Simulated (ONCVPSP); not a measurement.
**W: generating and testing an ONCV potential**

Task: generate the file, and judge it by its errors in other configurations, its logarithmic derivatives, its ghosts and its cutoff.

Program: ONCVPSP 4.0.1.1 (patched build). Reference atom: PBE, scalar-relativistic, spherical and spin-unpolarised. All values are calculated.

## Step 1: The design

Typed settings, in words:

```json
{
  "element": "tungsten (W, Z = 74)",
  "type": "optimised norm-conserving Vanderbilt (ONCV)",
  "frozen core": "[Xe] 4f14",
  "valence charge": "6",
  "reference configuration": "5d4 6s2",
  "partial waves": "6s: rc 2.70 bohr, ncon 5, nbas 9, qcut 1.9 1/bohr, 3 projectors, debl 0.8 Ha; p scattering state at 0.04 Ha: rc 2.90 bohr, ncon 3, nbas 8, qcut 2.6 1/bohr, 1 projector; 5d: rc 2.00 bohr, ncon 4, nbas 9, qcut 8.4 1/bohr, 2 projectors, debl 2.3 Ha",
  "local potential": "polynomial inside 1.80 bohr (lpopt 5, dvloc0 1 Ha)",
  "core correction": "not asked for"
}
```

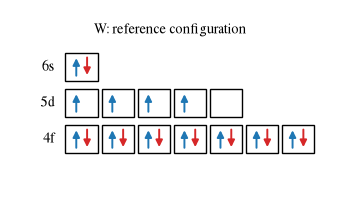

The outer shells as boxes. The arrows follow Hund's rule for the drawing; the calculation itself is spin-unpolarised.

An earlier all-electron run gives the scale for the radii.

All-electron outer shells of the reference configuration (PBE, scalar-relativistic, ld1.x):

```json
{"shell": "4f", "level (eV)": "-33.21", "outermost node (bohr)": "–", "outermost maximum (bohr)": "0.43"}
{"shell": "6s", "level (eV)": "-5.71", "outermost node (bohr)": "1.28", "outermost maximum (bohr)": "2.67"}
{"shell": "5d", "level (eV)": "-4.48", "outermost node (bohr)": "0.63", "outermost maximum (bohr)": "1.49"}
{"shell": "6p", "level (eV)": "-1.36", "outermost node (bohr)": "1.54", "outermost maximum (bohr)": "3.75"}
```

## Step 2: Generating the potential

File W.dat:

```
# ATOM AND REFERENCE CONFIGURATION
# atsym  z   nc   nv     iexc    psfile
  W 74.00   12    2        4      upf
#
#   n    l    f
    1    0    2.00
    2    0    2.00
    2    1    6.00
    3    0    2.00
    3    1    6.00
    3    2   10.00
    4    0    2.00
    4    1    6.00
    4    2   10.00
    4    3   14.00
    5    0    2.00
    5    1    6.00
    5    2    4.00
    6    0    2.00
#
# PSEUDOPOTENTIAL AND OPTIMIZATION
# lmax
    2
#
#   l,   rc,      ep,       ncon, nbas, qcut
    0    2.70    0.00    5    9    1.90
    1    2.90    0.04    3    8    2.60
    2    2.00    0.00    4    9    8.40
#
# LOCAL POTENTIAL
# lloc, lpopt,  rc(5),   dvloc0
    4    5    1.80    1.00
#
# VANDERBILT-KLEINMAN-BYLANDER PROJECTORs
# l, nproj, debl
    0    3    0.80
    1    1    0.90
    2    2    2.30
#
# MODEL CORE CHARGE
# icmod, fcfact, rcfact
    0    0.00    0.00
#
# LOG DERIVATIVE ANALYSIS
# epsh1, epsh2, depsh
   -2.00    5.00    0.02
#
# OUTPUT GRID
# rlmax, drl
    6.00    0.01
#
# TEST CONFIGURATIONS
# ncnf
    4
# nvcnf
#   n    l    f
    2
    5    2    4.00
    6    0    1.00
#
    2
    5    2    4.00
    6    0    0.00
#
    2
    5    2    3.00
    6    0    0.00
#
    2
    5    2    5.00
    6    0    0.00
#
```

Started as:

```console
$ oncvpsp.x < W.dat > W.out
```

Output in W.out (without the consistency checks and plot data):

```text
ONCVPSP  (Optimized Norm-Conservinng Vanderbilt PSeudopotential)
scalar-relativistic version 4.0.1.1, modified

#   n    l    f        energy (Ha)
    1    0    2.00    -2.5540165E+03
    2    0    2.00    -4.4081250E+02
    2    1    6.00    -3.8546869E+02
    3    0    2.00    -1.0152223E+02
    3    1    6.00    -8.5135760E+01
    3    2   10.00    -6.6302367E+01
    4    0    2.00    -2.0944040E+01
    4    1    6.00    -1.5570103E+01
    4    2   10.00    -8.7621447E+00
    4    3   14.00    -1.2203271E+00
    5    0    2.00    -2.9058909E+00
    5    1    6.00    -1.5876493E+00
    5    2    4.00    -1.6464925E-01
    6    0    2.00    -2.0995059E-01

Reference configufation results
  iterations    36
  all-electron total energy (Ha)   -1.61425134D+04

Begin loop to  construct optimized pseudo wave functions
and semi-local pseudopoentials for all angular momenta

   Wellstate for l =  0  n =  7
     eigenvalue =   0.5900
     asymptotic potential =   1.0900
     half-point radius =  4.8245

   Wellstate for l =  0  n =  8
     eigenvalue =   1.3900
     asymptotic potential =   1.8900
     half-point radius =  5.2845

Calculating optimized projector #   1

 for l=   0

    Fraction of norm inside rc  0.381495
    Optimizing pswf for qcut=   1.90 a_B^-1,  ecut=   1.80 Ha
    Residual kinetic energy error=  1.30D-02 Ha

    Energy error per electron        Cutoff
         Ha          eV             Ha
         0.01000     0.27211        1.97
         0.00100     0.02721       11.89
         0.00010     0.00272       26.76
         0.00001     0.00027       31.24

Calculating optimized projector #   2

 for l=   0

    Fraction of norm inside rc  0.254656
    Optimizing pswf for qcut=   1.90 a_B^-1,  ecut=   1.80 Ha
    Residual kinetic energy error=  8.26D-02 Ha

    Energy error per electron        Cutoff
         Ha          eV             Ha
         0.01000     0.27211        3.24
         0.00100     0.02721       16.44
         0.00010     0.00272       37.24
         0.00001     0.00027       42.29

Calculating optimized projector #   3

 for l=   0

    Fraction of norm inside rc  0.142840
    Optimizing pswf for qcut=   1.90 a_B^-1,  ecut=   1.80 Ha
    Residual kinetic energy error=  1.93D-01 Ha

    Energy error per electron        Cutoff
         Ha          eV             Ha
         0.01000     0.27211        6.38
         0.00100     0.02721       17.74
         0.00010     0.00272       37.47
         0.00001     0.00027       46.21

WARNING wellstate: moderately localized bound state found for n= 6 l=  1
WARNING scattering state with energy  0.05000000
WARNING will be used for the first projector

   Wellstate for l =  1  n =  6
     eigenvalue =   0.0500
     asymptotic potential =   0.5500
     half-point radius =  4.8500

Calculating optimized projector #   1

 for l=   1

    Fraction of norm inside rc  0.337489
    Optimizing pswf for qcut=   2.60 a_B^-1,  ecut=   3.38 Ha
    Residual kinetic energy error=  1.19D-04 Ha

    Energy error per electron        Cutoff
         Ha          eV             Ha
         0.01000     0.27211        1.27
         0.00100     0.02721        2.54
         0.00010     0.00272        3.91
         0.00001     0.00027       15.74

   Wellstate for l =  2  n =  7
     eigenvalue =   2.1354
     asymptotic potential =   2.6354
     half-point radius =  3.9297

Calculating optimized projector #   1

 for l=   2

    Fraction of norm inside rc  0.559406
    Optimizing pswf for qcut=   8.40 a_B^-1,  ecut=  35.26 Ha
    Residual kinetic energy error=  1.35D-09 Ha

    Energy error per electron        Cutoff
         Ha          eV             Ha
         0.01000     0.27211       11.13
         0.00100     0.02721       15.28
         0.00010     0.00272       18.88
         0.00001     0.00027       22.33

Calculating optimized projector #   2

 for l=   2

    Fraction of norm inside rc  0.122287
    Optimizing pswf for qcut=   8.40 a_B^-1,  ecut=  35.26 Ha
    Residual kinetic energy error=  1.78D-08 Ha

    Energy error per electron        Cutoff
         Ha          eV             Ha
         0.01000     0.27211       12.24
         0.00100     0.02721       15.93
         0.00010     0.00272       18.92
         0.00001     0.00027       21.63

Construct Vanderbilt / Kleinmman-Bylander projectors

B matrix Hermiticity error, ll=   0
   1   2    4.5883E-05
   1   3   -8.3055E-05
   2   3    4.7428E-05

  Orthonormal projector coefficients -4.4357E+01  4.9034E+00  8.8447E-01

B matrix Hermiticity error, ll=   2
   1   2   -2.0660E-04

  Orthonormal projector coefficients -6.8345E-01  6.3817E-01

Pseudoatom total energy   -7.306229

Diagnostic tests using Vanderbilt-Kleinman-Bylander pseudopotentials
  1 or more projectors used as specified by nproj input data

   l    rcore       rmatch      e in        delta e   norm test  slope test

   0   2.7138304   2.7962281  -0.2099506  -0.0000005   1.0000260   1.0000409
   0   2.7138304   2.7962281   0.5900494   0.0000002   1.0001241   1.0001241
   0   2.7138304   2.7962281   1.3900494   0.0000040   1.0002491   1.0002491

   1   2.9158049   3.0043351   0.0500000   0.0000116   0.9999930   0.9999930

   2   2.0002565   2.0609886  -0.1646492   0.0000101   1.0000483   1.0001046
   2   2.0002565   2.0609886   2.1353507   0.0000622   1.0002872   1.0002872

 Testing for bound ghosts
   n   l    E NL Schr. Eq   E Basis Diag.   E Cutoff

       0                      -22.670958     60.53  WARNING - GHOST(-)
   1   0       -0.209951       -0.208507     60.53

       1                       -0.039589     25.91  WARNING - GHOST(-)

   3   2       -0.164639       -0.161290    110.68

 Testing for highly-localized positive-energy ghosts
       l    <radius>/rc     E Basis Diag.   E Cutoff

       0        0.251413        1.513035     60.53  WARNING - GHOST(+)

       0        0.949589        7.150013     60.53  WARNING - GHOST(+)

       0        0.829489       16.599120     60.53  WARNING - GHOST(+)

       1        0.983718        0.202173     25.91  WARNING - GHOST(+)

Test configuration 0

   n   l     f        eae           eps        diff
   1   0  2.0000-2554.01648257
   2   0  2.0000 -440.81249975
   2   1  6.0000 -385.46869021
   3   0  2.0000 -101.52222840
   3   1  6.0000  -85.13576036
   3   2 10.0000  -66.30236720
   4   0  2.0000  -20.94403960
   4   1  6.0000  -15.57010256
   4   2 10.0000   -8.76214472
   4   3 14.0000   -1.22032709
   5   0  2.0000   -2.90589091
   5   1  6.0000   -1.58764932
   5   2  4.0000   -0.16464925   -0.16463917    1.01D-05
   6   0  2.0000   -0.20995059   -0.20995112   -5.31D-07

    Total energies and differences
      AE_ref= -1.61425134D+04  AE_tst= -1.61425134D+04  dif=  0.00D+00
      PS_ref= -7.30622936D+00  PS_tst= -7.30622936D+00  dif= -1.07D-14
      PSP excitation error=  1.07D-14

Test configuration 1

   n   l     f        eae           eps        diff
   1   0  2.0000-2554.29339267
   2   0  2.0000 -441.08744223
   2   1  6.0000 -385.74369191
   3   0  2.0000 -101.79738334
   3   1  6.0000  -85.41091876
   3   2 10.0000  -66.57739252
   4   0  2.0000  -21.21929772
   4   1  6.0000  -15.84531711
   4   2 10.0000   -9.03722917
   4   3 14.0000   -1.49534176
   5   0  2.0000   -3.18114191
   5   1  6.0000   -1.86379527
   5   2  4.0000   -0.43098130   -0.43051447    4.67D-04
   6   0  1.0000   -0.44766545   -0.44681080    8.55D-04

    Total energies and differences
      AE_ref= -1.61425134D+04  AE_tst= -1.61421869D+04  dif=  3.26D-01
      PS_ref= -7.30622936D+00  PS_tst= -6.97991596D+00  dif=  3.26D-01
      PSP excitation error=  1.49D-04

Test configuration 2

   n   l     f        eae           eps        diff
   1   0  2.0000-2554.61257383
   2   0  2.0000 -441.40399517
   2   1  6.0000 -386.06033646
   3   0  2.0000 -102.11383988
   3   1  6.0000  -85.72738216
   3   2 10.0000  -66.89373317
   4   0  2.0000  -21.53583630
   4   1  6.0000  -16.16181158
   4   2 10.0000   -9.35356450
   4   3 14.0000   -1.81143461
   5   0  2.0000   -3.49679521
   5   1  6.0000   -2.17922323
   5   2  4.0000   -0.73062511   -0.72763414    2.99D-03

    Total energies and differences
      AE_ref= -1.61425134D+04  AE_tst= -1.61416107D+04  dif=  9.03D-01
      PS_ref= -7.30622936D+00  PS_tst= -6.40632765D+00  dif=  9.00D-01
      PSP excitation error=  2.78D-03

Test configuration 3

   n   l     f        eae           eps        diff
   1   0  2.0000-2555.09139038
   2   0  2.0000 -441.88462466
   2   1  6.0000 -386.54100199
   3   0  2.0000 -102.59157382
   3   1  6.0000  -86.20512918
   3   2 10.0000  -67.37199265
   4   0  2.0000  -22.01305344
   4   1  6.0000  -16.63916079
   4   2 10.0000   -9.83111873
   4   3 14.0000   -2.28795387
   5   0  2.0000   -3.96754052
   5   1  6.0000   -2.63955155
   5   2  3.0000   -1.14320517   -1.14106102    2.14D-03

    Total energies and differences
      AE_ref= -1.61425134D+04  AE_tst= -1.61406779D+04  dif=  1.84D+00
      PS_ref= -7.30622936D+00  PS_tst= -5.47598813D+00  dif=  1.83D+00
      PSP excitation error=  5.22D-03

Test configuration 4

   n   l     f        eae           eps        diff
   1   0  2.0000-2554.20561033
   2   0  2.0000 -440.99577018
   2   1  6.0000 -385.65212747
   3   0  2.0000 -101.70680614
   3   1  6.0000  -85.32034470
   3   2 10.0000  -66.48645493
   4   0  2.0000  -21.12880894
   4   1  6.0000  -15.75468212
   4   2 10.0000   -8.94626636
   4   3 14.0000   -1.40449584
   5   0  2.0000   -3.09196760
   5   1  6.0000   -1.78066427
   5   2  5.0000   -0.37289023   -0.37034371    2.55D-03

    Total energies and differences
      AE_ref= -1.61425134D+04  AE_tst= -1.61421572D+04  dif=  3.56D-01
      PS_ref= -7.30622936D+00  PS_tst= -6.94993287D+00  dif=  3.56D-01
      PSP excitation error= -1.18D-04
```

Run time: 6.3 s. Hardware: 1 thread of Neoverse-N1, shared host.

The projector energies used in the p channel were 0.050 Ha; the program set a typed value aside.

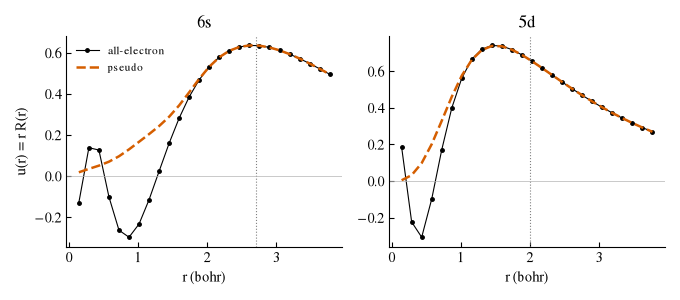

Bound waves of the atom and their pseudo partners (6s, 5d), with the matching radii dotted. The curves join 26 sampled radii, too few to resolve the innermost nodes.

## Step 3: The configuration tests of the same run

Excitation and ionisation energies from 5d4 6s2, with the error of the potential.

| valence configuration | charge | ΔE all-electron (eV) | error AE − PS (meV) |
| --- | --- | --- | --- |
| 5d4 6s1 | +1 | 8.883 | +4.1 |
| 5d4 6s0 | +2 | 24.563 | +76 |
| 5d3 6s0 | +3 | 49.945 | +142 |
| 5d5 6s0 | +1 | 9.692 | -3.2 |

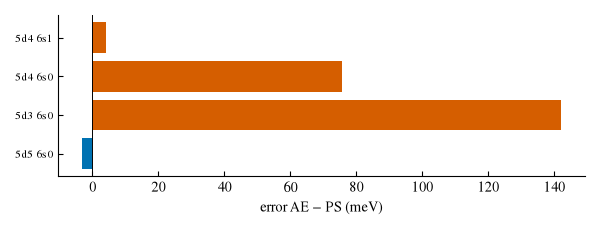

Error of the potential in each test configuration.

## Step 4: Scattering by logarithmic derivatives

Taken from the files of the generation run. The phase is arctan(r·R′/R) of the radial function R, unwrapped, with energies in Ha. A pole is an energy at which the radial function vanishes at the test radius. The pseudo phase is shifted by a multiple of π to meet the all-electron one at the reference energy. Levels narrower than the energy grid can be missing from the poles. The last column is the largest difference on the grid between −0.5 and +0.5 Ha.

```tsv
channel	radius (bohr)	reference (Ha)	poles AE	poles PS	window around the reference with phases within 0.05 rad (Ha)	largest difference near zero (rad)
s	2.75	-0.21	0.86	0.86, 1.52	below 1.5	0.000
p	2.95	0.05	-1.57, 1.25	0.22, 1.35, 4.43	-1.4 to 0.2	3.074
d	2.02	-0.16	0.78	0.78	the whole range	0.000
```

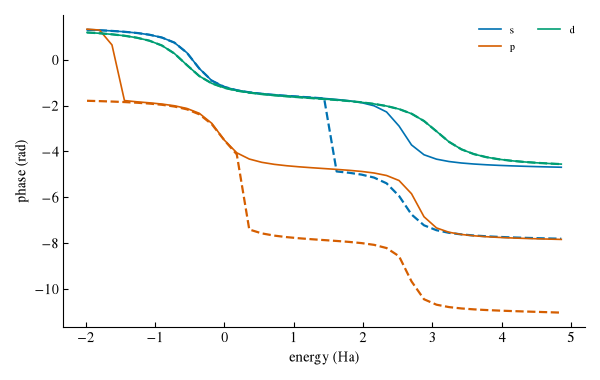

Phases by channel: all-electron solid, pseudo dashed.

## Step 5: Convergence and ghost test

From the same output: the cutoffs (Ha) at which the residual kinetic energy of the hardest occupied pseudo-wave falls to 1 and 0.1 mHa per electron are 15 Ha and 27 Ha.

The program's own ghost test: GHOST(-) flagged for s at -616.9 eV (a further GHOST(-) flag falls on a real empty level of the atom); GHOST(+) flagged for s at 41.2 eV, s at 194.6 eV, s at 451.7 eV, p at 5.5 eV.

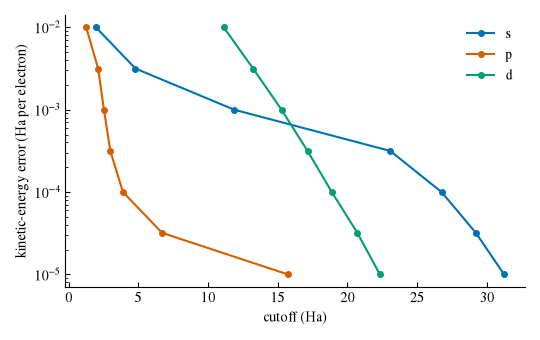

Convergence profile of the first projector's wave in each channel.

## Step 6: Summary of results

| quantity | value |
| --- | --- |
| cutoffs for 1 and 0.1 mHa per electron, occupied waves | 15 Ha and 27 Ha |
| bound ghosts | s at -616.91 eV |
| GHOST(+) flags | s at 41 eV, s at 195 eV, s at 452 eV, p at 6 eV |
| largest test error (AE − PS) | +142 meV, for 5d3 6s0 |
| largest phase difference near zero energy, channels read | 3.074 rad |
| projector energies reset by the program | p: 0.050 Ha |

In words: It has a bound ghost (s), a state that the atom doesn't have, and that rules the file out. The worst unpolarised test, 5d3 6s0, is off by 142 meV on 49.9 eV; by total energies transferability rates as fair for so large an energy. That test lies far up in energy; among those under 40 eV, nearer to bonding, the largest error is 76 meV. The potential is soft on the atom: the looser tolerance needs 15 Ha. At the looser tolerance the 5d wave is the slowest; 6s needs 12 Ha. Of the channels read, p scatters worst near zero energy, by up to 3.07 rad (at the energies tabulated). A step near π is an extra or missing state, not a misfit of shape. The pseudo curves have poles with no partner nearby in the atom's: s at 1.52 Ha, p at 0.22 Ha. At positive energy that is a spurious or a displaced resonance. The program also flags highly localised states, GHOST(+) (s, p). These are tests on the free atom; a crystal test is still owed.
